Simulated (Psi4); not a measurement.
# CH6N+ (methanamine, conjugate acid) at HF/pcseg-3 (density fitting, sweep point 4)

Aim: the vertical electron affinity of CH6N+ (methanamine, conjugate acid) at HF/pcseg-3 (density fitting, sweep point 4), from 2 runs. 

Program for the calculation: Psi4 1.11.

## Step 1: The molecule

CH6N+: 8 atoms, total charge +1, spin state singlet. As SMILES, `C[NH3+]`. The coordinates come from a PBE0-D4/def2-TZVP relaxation.

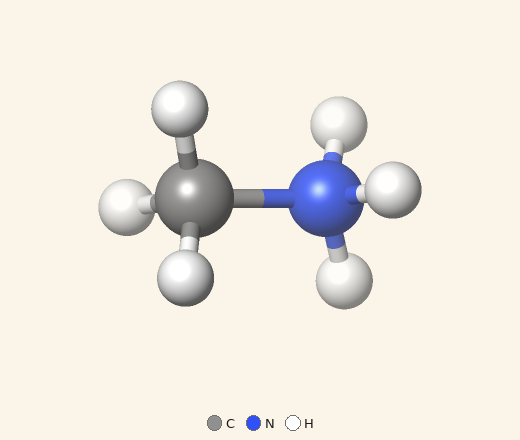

Viewed from a chosen angle; carbon grey, nitrogen blue, hydrogen white.

## Step 2: A single-point energy at HF/pcseg-3 (density fitting, sweep point 4)

The input, ch6n.inp:

```
memory 1600 MB

molecule geom {
  1 1
  C     -0.225100     0.293000    -0.663400
  N      0.218700    -0.284600     0.644500
  H     -0.041000    -0.440800    -1.444600
  H     -1.286800     0.519400    -0.597800
  H      0.345600     1.199300    -0.851500
  H      0.065500     0.371300     1.413900
  H      1.214900    -0.515300     0.632300
  H     -0.291800    -1.142300     0.866700
  units angstrom
  symmetry c1
}

set {
  basis     pcseg-3
  reference rhf
  puream    true
  scf_type  df
}

result, w = energy("scf", return_wfn=True)
```

On the command line:

```bash
$ psi4 -i ch6n.inp -o ch6n.out -n 1
```

ch6n.out:

```text
[...]
  Running in c1 symmetry.
[...]
  Nuclear repulsion =   47.967518291850354
[...]
  Multiplicity = 1
[...]
  Nalpha       = 9
  Nbeta        = 9
[...]
    Number of basis functions: 318
[...]
   @DF-RHF iter   1:   -95.54581125054376   -9.17083e-02   1.09169e-03 DIIS/ADIIS
[...]
   @DF-RHF iter   7:   -95.62453540458110   -2.04255e-07   3.16702e-07 DIIS
[...]
    Orbital Energies [Eh]
    ---------------------
    Doubly Occupied:
       1A    -15.911378     2A    -11.490569     3A     -1.528819
       4A     -1.176423     5A     -0.987870     6A     -0.987837
       7A     -0.868349     8A     -0.781632     9A     -0.781572
[...]
  @DF-RHF Final Energy:   -95.62453540458110
   => Energetics <=
    Nuclear Repulsion Energy =             47.9675182918503538
    One-Electron Energy =                -218.1552572574861983
    Two-Electron Energy =                  74.5632035610547490
    Total Energy =                        -95.6245354045810956
[...]
 Multipole Moments:
 ------------------------------------------------------------------------------------
     Multipole            Electronic (a.u.)      Nuclear  (a.u.)        Total (a.u.)
 ------------------------------------------------------------------------------------
 L = 1.  Multiply by 2.5417464519 to convert [e a0] to [Debye]
 Dipole X            :          0.3108605           -0.0591378            0.2517227
 Dipole Y            :         -0.4042851            0.0767526           -0.3275325
 Dipole Z            :          0.9157240           -0.1740875            0.7416365
 Magnitude           :                                                    0.8489208
[...]
```

It took 4.5 s on 1 thread of AMD EPYC 7B13 (Zen 3), shared host; peak memory 0.47 GiB.

## Step 3: Doublet neutral CH6N, same level

The input, calc.in:

```
memory 1600 MB

molecule {
  0 2
  C     -0.225100     0.293000    -0.663400
  N      0.218700    -0.284600     0.644500
  H     -0.041000    -0.440800    -1.444600
  H     -1.286800     0.519400    -0.597800
  H      0.345600     1.199300    -0.851500
  H      0.065500     0.371300     1.413900
  H      1.214900    -0.515300     0.632300
  H     -0.291800    -1.142300     0.866700
  symmetry c1
}

set {
  basis     pcseg-3
  reference uhf
  puream    true
  scf_type  df
  maxiter   150
}

e_tot, wfn = energy('scf', return_wfn=True)
print_variables()
```

On the command line:

```bash
$ psi4 calc.in calc.out -n 1
```

calc.out:

```text
[...]
  Running in c1 symmetry.
[...]
  Nuclear repulsion =   47.967518291850354
[...]
  Multiplicity = 2
[...]
  Nalpha       = 10
  Nbeta        = 9
[...]
    Number of basis functions: 318
[...]
   @DF-UHF iter   1:   -95.62494925728225   -1.70846e-01   1.33839e-03 DIIS/ADIIS
[...]
   @DF-UHF iter   9:   -95.75024566026090   -3.00807e-07   3.20083e-07 DIIS
[...]
   @S^2 Observed:                7.510277996E-01
[...]
    Orbital Energies [Eh]
    ---------------------
    Alpha Occupied:
       1A    -15.693721     2A    -11.311391     3A     -1.325911
       4A     -0.993315     5A     -0.777154     6A     -0.777120
       7A     -0.677381     8A     -0.600471     9A     -0.600412
      10A     -0.129869
    Alpha Virtual:
      11A      0.054200    12A      0.054204    13A      0.062536
      14A      0.105562    15A      0.105564    16A      0.113365
      17A      0.142641    18A      0.142643    19A      0.220704
      20A      0.220705    21A      0.221804    22A      0.228878
      23A      0.279232    24A      0.279243    25A      0.311280
[...]
  @DF-UHF Final Energy:   -95.75024566026090
   => Energetics <=
    Nuclear Repulsion Energy =             47.9675182918503538
    One-Electron Energy =                -221.8348940406908980
    Two-Electron Energy =                  78.1171300885796427
    Total Energy =                        -95.7502456602609016
  UHF NO Occupations:
  HONO-2 :    8  A 1.9998453
  HONO-1 :    9  A 1.9998452
[...]
 Multipole Moments:
 ------------------------------------------------------------------------------------
     Multipole            Electronic (a.u.)      Nuclear  (a.u.)        Total (a.u.)
 ------------------------------------------------------------------------------------
 L = 1.  Multiply by 2.5417464519 to convert [e a0] to [Debye]
 Dipole X            :         -0.3474295           -0.0591378           -0.4065673
 Dipole Y            :          0.4520087            0.0767526            0.5287613
 Dipole Z            :         -1.0232280           -0.1740875           -1.1973156
 Magnitude           :                                                    1.3705656
[...]
```

Run time: 6.3 s. Hardware: 1 thread of AMD EPYC 7B13 (Zen 3), shared host; peak memory 0.47 GiB.

## Step 4: What came out

Level: HF/pcseg-3 (density fitting, sweep point 4).

| quantity | value |
| --- | --- |
| singlet CH6N+: total energy | -95.62454 Eh |
| singlet CH6N+: HOMO energy | -21.27 eV |
| singlet CH6N+: LUMO energy | -3.32 eV |
| singlet CH6N+: HOMO–LUMO gap | 17.95 eV |
| doublet neutral CH6N: total energy | -95.75025 Eh |
| doublet neutral CH6N: dipole moment | 3.48 D |
| doublet neutral CH6N: HOMO energy (highest over α and β) | -3.53 eV |
| doublet neutral CH6N: LUMO energy (lowest over α and β) | 1.45 eV |
| doublet neutral CH6N: ⟨S²⟩ | 0.751 |
| vertical electron affinity (to the doublet neutral) | 3.421 eV |

In words: At fixed nuclei the extra electron is bound by 3.42 eV (330 kJ/mol).
